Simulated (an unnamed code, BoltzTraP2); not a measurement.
# NaCuCl2 (invented, alpha-NaFeO2 type): deformation potentials from strained cells

Aim: how do the band edges of NaCuCl2 (invented, alpha-NaFeO2 type) move and split under small strains? The cell was relaxed beforehand at this level; its volume lies 7.1 % under that of the starting entry.

Main program and level: unnamed code; DFT PBEsol, scalar-relativistic, plane waves, PAW.

### Step 1. Set-up

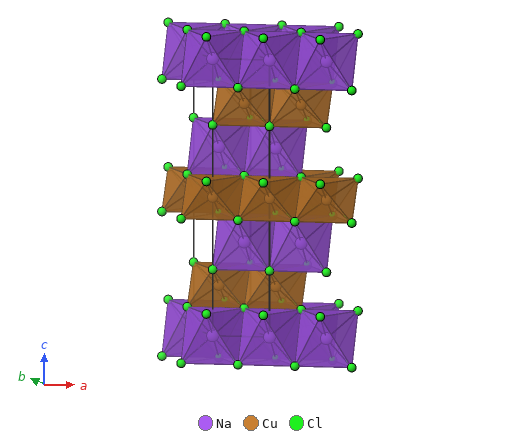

Start, viewed slightly off an axis; sodium purple, copper orange, chlorine green. 2×1×1 cells are drawn. This picture shows the conventional cell, with its axes. Some periodic images of atoms are drawn too.

### Step 2. Tighter thresholds

The runs that follow take small differences, which need a base closer to rest than an ordinary relaxation gives.

File input.yaml:

```yaml
crystal:
  lattice:
    - [1.8761565768, 1.0831996657, 6.0374729318]
    - [-1.8761565768, 1.0831996657, 6.0374729318]
    - [0.0, -2.1663988483, 6.0374730185]
  atoms:
    - { symbol: Na, position: [1.0, 0.0, 0.0] }
    - { symbol: Cu, position: [0.5, 0.5, 0.5] }
    - { symbol: Cl, position: [0.2391473185, 0.2391473185, 0.2391473185] }
    - { symbol: Cl, position: [0.7608526815, 0.7608526815, 0.7608526815] }
kpoints:
  mp_grid: { grid: [9, 9, 9] }
hamiltonian:
  xc: pbesol
scf:
  occupations: { method: fixed }
output:
  forces: true
  stress: true
  eigenvalues: true
relax:
  adjacent_minimum: "off"
  f_tol: 0.001
  max_steps: 60
  cell: { stress_tol: 0.01 }
```

The run is started by

```sh
dft run input.yaml --threads 2 --pin off --max-ram 5120MiB --backend cpu --events-out ev --progress --plain --runs-dir out
```

Numbers of over 12 decimals in the logs are rounded to 6 here.

Log:

```text
[...]
cell:  # Å, volume = 73.5672 Å³
    - [1.875001, 1.082532, 6.040750]
    - [-1.875001, 1.082532, 6.040750]
    - [0, -2.165064, 6.040750]
  atoms:
    - { symbol: Na, position: [1.0, 0.0, -5.551115123125783e-17] }
    - { symbol: Cu, position: [0.5, 0.5, 0.5] }
    - { symbol: Cl, position: [0.239157, 0.239157, 0.239157] }
    - { symbol: Cl, position: [0.760843, 0.760843, 0.760843] }
[key lines of the parts left out:]
SCF converged after 6 iterations
Free energy (F): -10190.175764 eV
Fermi energy:    6.848772 eV
P = ⅓ Tr σ = 0.0044 GPa (0.044 kbar)
```

Wall time 5.3 s (2 threads of AMD EPYC 9R45, shared host); peak memory 0.52 GiB; 10 s of CPU time.

The steps of the relaxation:

```csv
step,energy less that of the first step (eV),largest force component (eV/Å),pressure (GPa),volume (Å³)
1,0.0000,0.0005,-0.03,73.62
2,0.0000,0.0009,-0.01,73.59
3,0.0000,0.0006,0.00,73.57
4*,0.0000,0.0006,0.00,73.57
```

Relaxation steps marked * repeat the geometry before them on a plane-wave basis chosen anew for their cell, so energy and pressure can jump there.

Forces are held to the 12 operations that the run works with; a distortion that breaks them can't arise in this run.

```csv
"conventional cell, symmetrised",before,after,change
a (Å),3.752,3.750,-0.1 %
b (Å),3.752,3.750,-0.1 %
c (Å),18.112,18.122,+0.1 %
volume (Å³/atom),18.40,18.39,-0.1 %
```

Numbers from this step:

| Property | Result |
| --- | --- |
| free energy | -10190.1758 eV |
| pressure | 0.004377 GPa |
| energy per atom | -2547.5439 eV |
| volume per atom | 18.39 Å³ |
| VBM k | 0.4444, 0.4444, 0.4444 |
| CBM k | 0, 0, 0 |
| gap on the ground-state mesh | 1.490 eV |
| direct gap on the ground-state mesh | 1.532 eV |

### Step 3. Curvature at the band edges

Central differences along 13 directions give the curvature at each extremum. Two step lengths are used, which the caption names.

File input.yaml:

```yaml
crystal:
  lattice:
    - [1.875000926, 1.0825324505, 6.0407495357]
    - [-1.875000926, 1.0825324505, 6.0407495357]
    - [0.0, -2.1650644175, 6.0407496224]
  atoms:
    - { symbol: Na, position: [1.0, 0.0, 0.0] }
    - { symbol: Cu, position: [0.5, 0.5, 0.5] }
    - { symbol: Cl, position: [0.2391567702, 0.2391567702, 0.2391567702] }
    - { symbol: Cl, position: [0.7608432298, 0.7608432298, 0.7608432298] }
kpoints:
  mp_grid: { grid: [9, 9, 9] }
hamiltonian:
  xc: pbesol
scf:
  occupations: { method: gaussian, width: 0.01 }
  n_extra_bands: 10
output:
  eigenvalues: true
  eigenstates:
    kpoints:
      - [0.0, 0.0, 0.0]
      - [0.002387325, -0.002387325, 0.0]
      - [0.001378323, 0.001378323, -0.002756646]
      - [0.007691321, 0.007691321, 0.007691321]
      - [0.002662716, -0.000713472, -0.001949243]
      - [0.000713472, -0.002662716, 0.001949243]
      - [0.007126679, 0.003750491, 0.005438585]
      - [-0.003750491, -0.007126679, -0.005438585]
      [... 151 more points cut here ...]
checkpoint:
  read: start.run
  write: ck
  compress: false
  write_wavefunctions: false
  write_every: 100000
```

Log:

```text
Warning: checkpoint.read: basis.xc_grid differs: saved 2, current 1 (points along each axis for each point of the dense box; where the key is left out runs that use forces, runs that use the stress, dielectric runs by a finite field, finite-displacement phonons, runs of phonons.displacement_patterns under a GGA or a meta-GGA, phonons by method: dfpt, dielectric runs by the response, runs on support functions, runs on [...]
[...]
--- Band table (eV; the first three rows and the last of 85) ---
  k-point 0: bands = [... 17 lower, 5.8626, 6.0241, 6.8063, 6.8063, 8.3386, 10.4984, 13.6672, 13.6672, ... 6 higher]
  k-point 1: bands = [... 17 lower, 5.9271, 6.0650, 6.7007, 6.7739, 8.8478, 10.9466, 12.8012, 13.9364, ... 6 higher]
  k-point 2: bands = [... 17 lower, 6.0342, 6.1251, 6.5834, 6.7271, 9.9043, 11.4950, 12.3616, 14.1608, ... 6 higher]
  k-point 84: bands = [... 17 lower, 5.9259, 6.0681, 6.6836, 6.8171, 10.1220, 10.7746, 12.7049, 13.5234, ... 6 higher]
[key lines of the parts left out:]
SCF converged after 2 iterations
Free energy (F): -10190.175762 eV
Fermi energy:    7.593733 eV
```

Run time: 2.5 s. Hardware: 2 threads; peak memory 0.5 GiB.

This step gave:

| Quantity | Value |
| --- | --- |
| gap | 1.488 eV |
| least direct gap at the extrema | 1.532 eV |

Principal masses from central differences at 0.008 and 0.03 1/Å; none where several bands meet, where no mass tensor could be fitted or where the gap at the point is too small for a parabola. Band extrema:

```csv
band,point,k1,k2,k3,valleys in the zone,degeneracy,E - E_VBM (eV),direct gap there (eV),m1 (m_e),m2 (m_e),m3 (m_e),DOS mass of one valley (m_e),conductivity mass (m_e),non-parabolicity (1/eV)
conduction,Γ,0,0,0,1,1,1.488,1.532,0.324,0.324,0.336,0.328,0.328,-
valence,T,-0.5,-0.5,-0.5,1,2,0,2.991,-,-,-,-,-,-
valence,F,0,-0.5,-0.5,3,2,-0.0381,2.833,-,-,-,-,-,-
```

The refined gap is 1.488 eV, within a few meV of the value on the ground-state mesh.

### Step 4. Strained cell: uniform, +0.5 %

Uniform scaling of the cell gives the volume potentials and the stiffness against it.

The cell differs from the one that the last finished run ended in (a 6.417 → 6.449 Å, b 6.417 → 6.449 Å, c 6.417 → 6.449 Å).

File input.yaml:

```yaml
crystal:
  lattice:
    - [1.8843759306, 1.0879451127, 6.0709532834]
    - [-1.8843759306, 1.0879451127, 6.0709532834]
    - [0.0, -2.1758897396, 6.0709533705]
  atoms:
    - { symbol: Na, position: [1.0, 0.0, 0.0] }
    - { symbol: Cu, position: [0.5, 0.5, 0.5] }
    - { symbol: Cl, position: [0.2391567702, 0.2391567702, 0.2391567702] }
    - { symbol: Cl, position: [0.7608432298, 0.7608432298, 0.7608432298] }
kpoints:
  mp_grid: { grid: [9, 9, 9] }
hamiltonian:
  xc: pbesol
scf:
  occupations: { method: gaussian, width: 0.01 }
  n_extra_bands: 8
output:
  forces: true
  stress: true
  eigenvalues: true
  eigenstates: { kpoints: [[0.0, 0.0, 0.0], [0.5, 0.5, 0.5]] }
  write_potential: true
  volumetric_format: npy
relax:
  adjacent_minimum: "off"
  f_tol: 0.002
  max_steps: 30
```

Log:

```text
[...]
--- Relaxed structure (3 steps of the walk, 3 accepted, 0 SCFs on fresh bases) ---
  F+E_penalty+E_count = -10190.17353214 eV   max|allowed force component| = 1.657e-5 eV/Å
  atoms:
    - { symbol: Na, position: [1.0, 0.0, 5.551115123125783e-17] }
    - { symbol: Cu, position: [0.5, 0.5, 0.5] }
    - { symbol: Cl, position: [0.238915, 0.238915, 0.238915] }
    - { symbol: Cl, position: [0.761085, 0.761085, 0.761085] }
[key lines of the parts left out:]
SCF converged after 5 iterations
Free energy (F): -10190.173532 eV
Fermi energy:    7.392925 eV
P = ⅓ Tr σ = -0.6375 GPa (-6.375 kbar)
```

It took 4.3 s on 2 threads; peak memory 0.52 GiB; 8.3 s of CPU time.

Hardly anything moved in the relaxation; the energy changed by under 0.2 meV an atom.

From the run's Fermi level; bands 1 to 21 are filled. Levels at the listed points:

```csv
k1,k2,k3,band 19 (eV),band 20 (eV),band 21 (eV),band 22 (eV),band 23 (eV),band 24 (eV)
0,0,0,-1.52,-0.7547,-0.7547,0.7149,2.929,6.089
0.5,0.5,0.5,-1.542,-0.7138,-0.7138,2.205,2.759,5.063
```

The pressure is -0.64 GPa.

### Step 5. Strained cell: uniform, -0.5 %

The same strain reversed: the difference of the two runs gives the linear term.

The cell differs from the one that the last finished run ended in (a 6.449 → 6.385 Å, b 6.449 → 6.385 Å, c 6.449 → 6.385 Å).

input.yaml, as its differences from that of step 4:

```diff
@@ -2,5 +2,5 @@
   lattice:
-    - [1.8843759306, 1.0879451127, 6.0709532834]
-    - [-1.8843759306, 1.0879451127, 6.0709532834]
-    - [0.0, -2.1758897396, 6.0709533705]
+    - [1.8656259213, 1.0771197882, 6.0105457881]
+    - [-1.8656259213, 1.0771197882, 6.0105457881]
+    - [0.0, -2.1542390954, 6.0105458743]
   atoms:
```

Log:

```text
[...]
Crystal: 4 atoms, lattice volume = 72.469 Å³
Basis set: ecut = 420 eV, 1437 PW (Γ), FFT grids on a1−a2, a2, −a2+a3, exchange–correlation on 50×90×50 points (8 copies of the dense FFT grid, shifted against one another)
Bands: 29, of which v1, the nominal top of the filled ones, is band 21 counted from 1 (20 counted from 0)
Symmetry: 12 space group operations
[...]
--- Relaxed structure (3 steps of the walk, 3 accepted, 0 SCFs on fresh bases) ---
  F+E_penalty+E_count = -10190.17339252 eV   max|allowed force component| = 1.952e-5 eV/Å
  atoms:
    - { symbol: Na, position: [1.0, -5.551115123125783e-17, 0.0] }
    - { symbol: Cu, position: [0.500000, 0.500000, 0.500000] }
    - { symbol: Cl, position: [0.239409, 0.239409, 0.239409] }
    - { symbol: Cl, position: [0.760591, 0.760591, 0.760591] }
[key lines of the parts left out:]
SCF converged after 5 iterations
Free energy (F): -10190.173393 eV
Fermi energy:    7.798974 eV
P = ⅓ Tr σ = 0.6963 GPa (6.963 kbar)
```

The job ended after 4.3 s (2 threads; peak memory 0.52 GiB).

Hardly anything moved in the relaxation; the energy changed by under 0.2 meV an atom.

From the run's Fermi level; bands 1 to 21 are filled. Levels at the listed points:

```csv
k1,k2,k3,band 19 (eV),band 20 (eV),band 21 (eV),band 22 (eV),band 23 (eV),band 24 (eV)
0,0,0,-1.622,-0.8217,-0.8217,0.7762,2.88,6.057
0.5,0.5,0.5,-1.643,-0.7749,-0.7749,2.289,2.793,5.108
```

The pressure is 0.70 GPa.

### Step 6. Strained cell: along x, +0.5 %

A stretch along x gives the potentials and stresses for that axis.

input.yaml, as its differences from that of step 5:

```diff
@@ -2,5 +2,5 @@
   lattice:
-    - [1.8656259213, 1.0771197882, 6.0105457881]
-    - [-1.8656259213, 1.0771197882, 6.0105457881]
-    - [0.0, -2.1542390954, 6.0105458743]
+    - [1.8843759306, 1.0825324505, 6.0407495357]
+    - [-1.8843759306, 1.0825324505, 6.0407495357]
+    - [0.0, -2.1650644175, 6.0407496224]
   atoms:
```

Log:

```text
[...]
Crystal: 4 atoms, lattice volume = 73.935 Å³
Basis set: ecut = 420 eV, 1451 PW (Γ), FFT grids on a1−a2, a2, −a2+a3, exchange–correlation on 54×90×54 points (8 copies of the dense FFT grid, shifted against one another)
Bands: 29, of which v1, the nominal top of the filled ones, is band 21 counted from 1 (20 counted from 0)
Symmetry: 4 space group operations
[...]
--- Relaxed structure (4 steps of the walk, 4 accepted, 0 SCFs on fresh bases) ---
  F+E_penalty+E_count = -10190.17553951 eV   max|allowed force component| = 6.689e-4 eV/Å
  atoms:
    - { symbol: Na, position: [1.0, 0.0, 1.1102230246251565e-16] }
    - { symbol: Cu, position: [0.5, 0.5, 0.500000] }
    - { symbol: Cl, position: [0.241023, 0.241023, 0.235209] }
    - { symbol: Cl, position: [0.758977, 0.758977, 0.764791] }
[key lines of the parts left out:]
SCF converged after 6 iterations
Free energy (F): -10190.175540 eV
Fermi energy:    7.531412 eV
P = ⅓ Tr σ = -0.2155 GPa (-2.155 kbar)
```

The job ended after 13 s (2 threads; peak memory 0.67 GiB; 25 s of CPU time).

The steps of the relaxation:

```csv
step,energy less that of the first step (eV),largest force component (eV/Å)
1,0.0000,0.0110
2,0.0000,0.0099
3,-0.0001,0.0062
4,-0.0002,0.0007
```

Forces are held to the 4 operations that the run works with; a distortion that breaks them can't arise in this run.

The atoms that moved most (Å):

```csv
atom,dx,dy,dz,length
Cl4,0.000,-0.013,0.001,0.013
Cl3,0.000,0.013,-0.001,0.013
```

Final coordinates:

```
Na Cu Cl
1.0
     1.88438    1.08253    6.04075
    -1.88438    1.08253    6.04075
     0.00000   -2.16506    6.04075
Na Cu Cl
1 1 2
Cartesian
  1.8844 1.0825 6.0407
  0.0000 0.0000 9.0611
  0.0000 0.0126 4.3328
  0.0000 -0.0126 13.7895
```

From the run's Fermi level; bands 1 to 21 are filled. Levels at the listed points:

```csv
k1,k2,k3,band 19 (eV),band 20 (eV),band 21 (eV),band 22 (eV),band 23 (eV),band 24 (eV)
0,0,0,-1.56,-0.7976,-0.7719,0.7284,2.898,6.016
0.5,0.5,0.5,-1.583,-0.7561,-0.7271,2.223,2.764,5.085
```

### Step 7. Strained cell: along x, -0.5 %

The opposite sign, so that central differences cancel the even orders.

input.yaml, as its differences from that of step 6:

```diff
@@ -2,4 +2,4 @@
   lattice:
-    - [1.8843759306, 1.0825324505, 6.0407495357]
-    - [-1.8843759306, 1.0825324505, 6.0407495357]
+    - [1.8656259213, 1.0825324505, 6.0407495357]
+    - [-1.8656259213, 1.0825324505, 6.0407495357]
     - [0.0, -2.1650644175, 6.0407496224]
```

Log:

```text
[...]
Crystal: 4 atoms, lattice volume = 73.199 Å³
Basis set: ecut = 420 eV, 1443 PW (Γ), FFT grids on a1−a2, a2, −a2+a3, exchange–correlation on 50×90×54 points (8 copies of the dense FFT grid, shifted against one another)
Bands: 29, of which v1, the nominal top of the filled ones, is band 21 counted from 1 (20 counted from 0)
Symmetry: 4 space group operations
[...]
--- Relaxed structure (4 steps of the walk, 4 accepted, 0 SCFs on fresh bases) ---
  F+E_penalty+E_count = -10190.17549068 eV   max|allowed force component| = 3.980e-4 eV/Å
  atoms:
    - { symbol: Na, position: [1.0, -5.551115123125783e-17, 5.551115123125783e-17] }
    - { symbol: Cu, position: [0.500000, 0.500000, 0.500000] }
    - { symbol: Cl, position: [0.237594, 0.237594, 0.242545] }
    - { symbol: Cl, position: [0.762406, 0.762406, 0.757455] }
[key lines of the parts left out:]
SCF converged after 6 iterations
Free energy (F): -10190.175491 eV
Fermi energy:    7.670468 eV
P = ⅓ Tr σ = 0.2372 GPa (2.372 kbar)
```

It took 13 s on 2 threads; peak memory 0.67 GiB.

Step by step:

```csv
step,energy less that of the first step (eV),largest force component (eV/Å)
1,0.0000,0.0107
2,0.0000,0.0095
3,-0.0001,0.0055
4,-0.0001,0.0004
```

Forces are held to the 4 operations that the run works with; a distortion that breaks them can't arise in this run.

The atoms that moved most (Å):

```csv
atom,dx,dy,dz,length
Cl3,0.000,-0.011,0.002,0.011
Cl4,0.000,0.011,-0.002,0.011
```

The relaxed structure:

```xyz
4
Lattice="1.8656 1.0825 6.0407 -1.8656 1.0825 6.0407 0.0000 -2.1651 6.0407" Properties=species:S:1:pos:R:3 pbc="T T T"
Na    1.8656    1.0825    6.0407
Cu    0.0000    0.0000    9.0611
Cl    0.0000   -0.0107    4.3357
Cl    0.0000    0.0107   13.7866
```

From the run's Fermi level; bands 1 to 21 are filled. Levels at the listed points:

```csv
k1,k2,k3,band 19 (eV),band 20 (eV),band 21 (eV),band 22 (eV),band 23 (eV),band 24 (eV)
0,0,0,-1.594,-0.8174,-0.7932,0.7486,2.897,6.035
0.5,0.5,0.5,-1.615,-0.7741,-0.7473,2.258,2.776,5.069
```

(Part 1 of 2 ends here.)

[Launcher and loader lines and one remark on files are left out of these logs.]

[Logs are printed without paths, hosts, clocks, repeated set-up lines and the standing remarks that a program may print on its own settings, such as how far it seeks lower states.]

[Hosts, paths, dates, database ids (printed as entryN), source tags and the programs' standing remarks are cut or masked in the printed files.]
